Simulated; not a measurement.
# C2H6AlFO: ladder of methods at one geometry

Wanted for C2H6AlFO: a ladder of methods at one geometry.

All numbers are computed with the Python package of the program. The levels of theory stand in the script.

### 1 The system

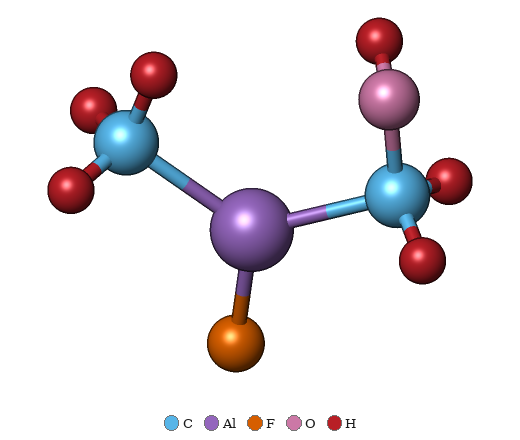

The structure that the script starts from, seen from a chosen angle (carbon blue, aluminium purple, fluorine orange, oxygen pink, hydrogen red).

No structure file is read: the coordinates are typed or built in the script.

### 2 The script

Input file methods_c2h6alfo.py:

```python
# -*- coding: utf-8 -*-
"""One geometry of C2H6AlFO, method by method."""

from pathlib import Path

import dft as az
from ase import Atoms
import numpy as np

BASIS = "def2-SVP"

atoms = Atoms(["C", "Al", "F", "C", "O", "H", "H", "H", "H", "H", "H"], positions=[
    (-0.8349, -1.4217, 0.8642),
    (0.7125, -0.2348, 0.5427),
    (2.228, -0.5933, 1.381),
    (0.683, 1.3287, -0.7182),
    (-0.6803, 1.4246, -1.2608),
    (-0.6523, -2.4051, 0.5564),
    (-1.7045, -0.9976, 0.2484),
    (-1.1179, -1.3299, 1.9205),
    (0.8536, 2.2574, -0.1051),
    (1.3601, 1.199, -1.505),
    (-0.7818, 0.7158, -1.9034),
])
c2h6alfo = az.Crystal.molecule_from_ase(atoms)

calculation = c2h6alfo.calculation().basis(gaussian=BASIS)

print("functional    E (Ha)        dipole (D)   HOMO (eV)  LUMO (eV)")
for name in ["r2scan", "hse06", "pbe", "b3lyp", "blyp"]:
    data = calculation.functional(name).forces().orbitals().run(runs_dir="runs").report
    lines = Path(data["orbitals_path"]).read_text().splitlines()
    field_of = lambda key: [line.split("=")[1].strip() for line in lines if line.startswith(key)]
    orbitals = [(27.211386 * float(e), s, float(n)) for e, s, n in zip(field_of("Ene="), field_of("Spin="), field_of("Occup="))]
    homo = max(e for e, _, n in orbitals if n > 0.5)
    lumo = min(e for e, _, n in orbitals if n < 0.5)
    dipole = 4.803205 * np.linalg.norm(data["charge_distribution"]["dipole_moment_e_ang"])
    print(f"{name:10s} {data['free_energy_ev'] / 27.211386246:14.6f} {dipole:9.3f} {homo:11.3f} {lumo:10.3f}")
```

### 3 What the engine is handed

The engine receives this input (first run):

```yaml
crystal:
  periodic: [false, false, false]
  atoms:
    - { symbol: C, position_ang: [-0.8349, -1.4217, 0.8642] }
    - { symbol: Al, position_ang: [0.7125, -0.2348, 0.5427] }
    - { symbol: F, position_ang: [2.228, -0.5933, 1.381] }
    - { symbol: C, position_ang: [0.683, 1.3287, -0.7182] }
    - { symbol: O, position_ang: [-0.6803, 1.4246, -1.2608] }
    - { symbol: H, position_ang: [-0.6523, -2.4051, 0.5564] }
    - { symbol: H, position_ang: [-1.7045, -0.9976, 0.2484] }
    - { symbol: H, position_ang: [-1.1179, -1.3299, 1.9205] }
    - { symbol: H, position_ang: [0.8536, 2.2574, -0.1051] }
    - { symbol: H, position_ang: [1.3601, 1.199, -1.505] }
    - { symbol: H, position_ang: [-0.7818, 0.7158, -1.9034] }
basis:
  gaussian:
    orbitals: def2-SVP
hamiltonian:
  xc: r2scan
output:
  orbitals: {}
  forces: true
```

### 4 Launch

Launch:

```bash
$ python methods_c2h6alfo.py
```

The log of the run:

```text
functional    E (Ha)        dipole (D)   HOMO (eV)  LUMO (eV)
r2scan        -496.937357     1.724      -5.568     -1.091
hse06         -496.690346     1.768      -6.373     -1.012
pbe           -496.669979     1.754      -5.242     -1.386
b3lyp         -497.120169     1.734      -6.502     -0.863
blyp          -497.023871     1.718      -5.103     -1.282
```

Wall time 22 s (1 thread of Arm Neoverse V1, shared host); peak memory 0.3 GiB.

### 5 What changed from run to run

The engine's inputs for some of the other runs:

Run 2, against run 1:

```diff
@@ -19 +19 @@
-  xc: r2scan
+  xc: hse06
```

Run 4, against run 1:

```diff
@@ -19 +19 @@
-  xc: r2scan
+  xc: b3lyp
```

Run 5, against run 1:

```diff
@@ -19 +19 @@
-  xc: r2scan
+  xc: blyp
```

### 6 The engine's runs

One row for each of the 5 runs:

```
run  functional  energy (eV)  SCF cycles  CPU time (s)
  1      r2scan  -13522.3544          16             6
  2       hse06  -13515.6329          18           4.8
  3         pbe  -13515.0786          17             3
  4       b3lyp  -13527.3289          17           4.3
  5        blyp  -13524.7085          17           3.2
```

Totals under unlike functionals or potentials can't be compared directly.

The fields below are those of run 1.

### 7 The molecule's orbitals and density

The fields below are evaluated on a grid from the run's orbitals.

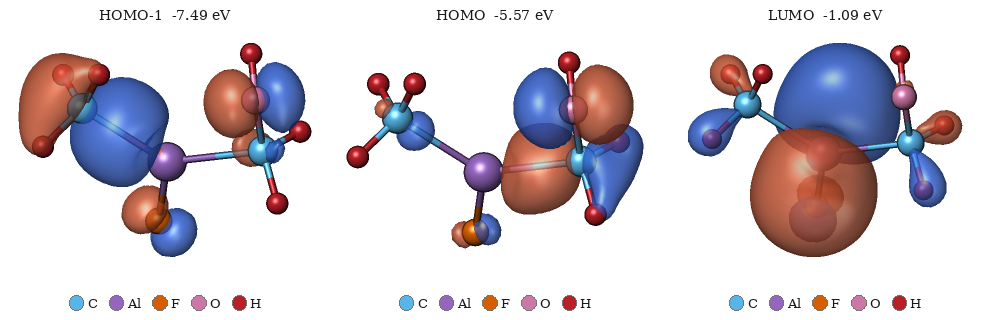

r2SCAN/def2-SVP orbitals near the gap, drawn at the value that encloses 70 % of each; the two colours are the two signs.

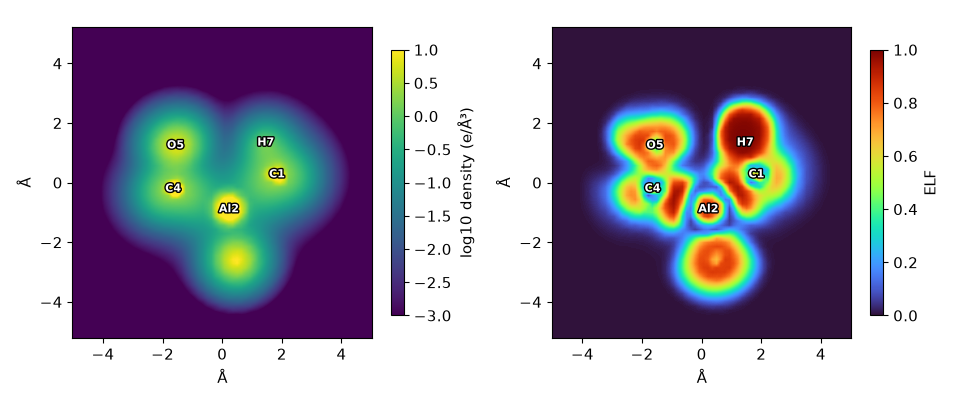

Density (left) and ELF (right) in a plane through or near 5 of the atoms.

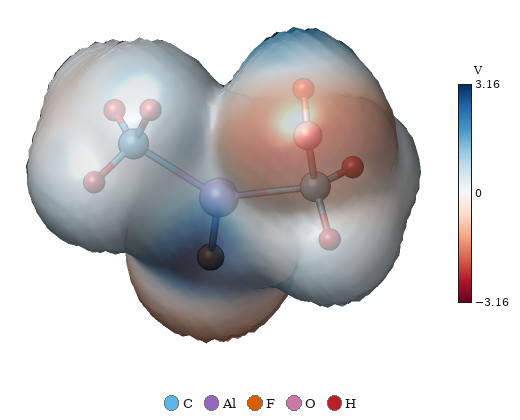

Electrostatic potential on the surface of density 0.002 e/bohr³; red is low, blue high. It runs from -1.61 V near F3 to 3.16 V near Al2.

### 8 Summary of results

```
                                         quantity    value
                                    runs compared        5
HOMO-LUMO gap of the mean field (r2SCAN/def2-SVP)  4.48 eV
```

All 5 runs converged (16 to 18 cycles). The geometry is a force-field or estimated start, not a minimum of this method, and the basis set is short of its limit. A lower total doesn't mark the better method: functionals have no common bound, and MP2 and coupled cluster aren't variational. b3lyp holds the VWN-RPA fit, as in Gaussian; the form of ORCA and Turbomole is b3lyp5. Levels such as HOMO and LUMO are orbital energies: with these approximate functionals they aren't the ionisation energy and electron affinity, and their gap isn't the fundamental gap. hse06 follows the composition of plane-wave codes, whose totals differ by tens of mHa, up to about 0.1 Ha, from the form usual in Gaussian-basis programs (wpbeh).
